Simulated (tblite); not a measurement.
Frequency calculation, with input and output: C5H6F2

The run: frequency calculation of C5H6F2. Method and program: GFN2-xTB harmonic vibrations, gas phase (tblite 0.8.0).

It belongs to a series of runs on one base structure; here: H replaced by CH3.

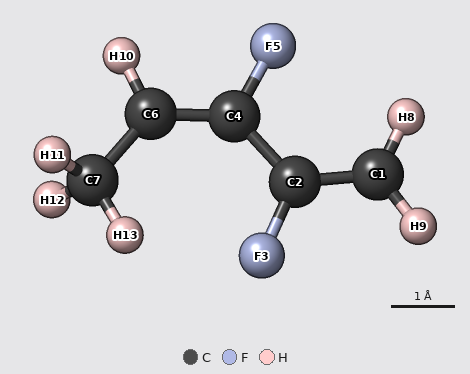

Figure 1. The structure as given in the input (ball-and-stick view, seen at a tilt; atoms are numbered from 1 in the order of the input). Bond lengths as drawn: C–C 1.33 to 1.49 Å, C–F 1.35 to 1.36 Å and C–H 1.07 to 1.09 Å.

## Input
```
{"job": {"kind": "ir", "xc": "GFN2-xTB", "basis": "xTB"}, "charge": 0, "multiplicity": 1}
C     -2.257177     1.052921    -0.428996
C     -1.128310     0.354610    -0.413542
F     -0.884449    -0.522116    -1.413488
C     -0.095118     0.438615     0.609516
F     -0.455664     1.296740     1.604575
C      1.091406    -0.156573     0.727412
C      1.740418    -1.122257    -0.196478
H     -2.478333     1.756626     0.350008
H     -2.970412     0.927265    -1.222365
H      1.658215     0.094587     1.615155
H      2.736831    -0.761803    -0.451440
H      1.861894    -2.080275     0.310144
H      1.176310    -1.277854    -1.108230
```

The first line tells a small driver script what to run in tblite; the rest is the geometry in Å.

Command:
```bash
OMP_NUM_THREADS=1 python <driver script> task.json out
```

## Output
```
mode    cm-1     km/mol
  1      39.5      5.15
  2      90.8      1.03
  3     209.6      3.29
  4     245.1      0.13
  5     296.4      1.53
  6     332.6      4.55
  7     383.9      0.16
  8     452.8      7.67
  9     557.1     11.60
 10     619.9      0.70
 11     708.0      2.89
 12     747.8      5.98
 13     841.0     40.86
 14     871.9     21.13
 15     930.9     24.74
 16     997.7     34.41
 17    1028.9      6.23
 18    1108.1    212.32
 19    1137.7      9.99
 20    1225.6     24.45
 21    1335.0      6.39
 22    1371.7      0.77
 23    1405.5     14.03
 24    1460.9      9.30
 25    1474.5      9.29
 26    1666.8     57.64
 27    1694.7      7.60
 28    2995.1     16.62
 29    3013.4     21.09
 30    3064.3     11.58
 31    3101.5      9.29
 32    3141.0      1.62
 33    3184.3      6.47
```

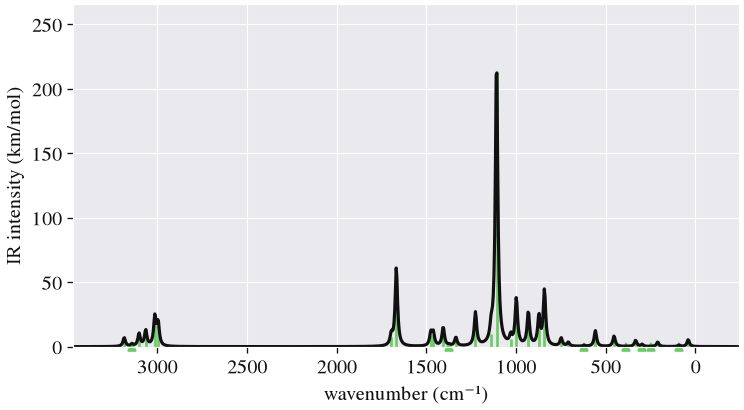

Figure 2. Harmonic infrared spectrum, unscaled: sticks (degenerate modes added up, dark ones marked on the axis) with a Lorentzian envelope of 16 cm⁻¹ full width, scaled to the tallest stick. 33 modes from 40 to 3184 cm⁻¹, none imaginary. The strongest line is at 1108 cm⁻¹ (212 km/mol).

## Summary

| quantity | value |
| --- | --- |
| outcome | converged |
| total energy | −630.6999 eV |
| zero-point energy | 59.6620 kcal/mol |
| hardware | 1 CPU thread, shared host |
| peak memory | 0.17 GiB |

The GFN2-xTB harmonic vibrations run behind this (13 atoms in its input) took 0.29 s of wall time on one thread of Arm Neoverse V1. The machine was shared, so the time is rough.
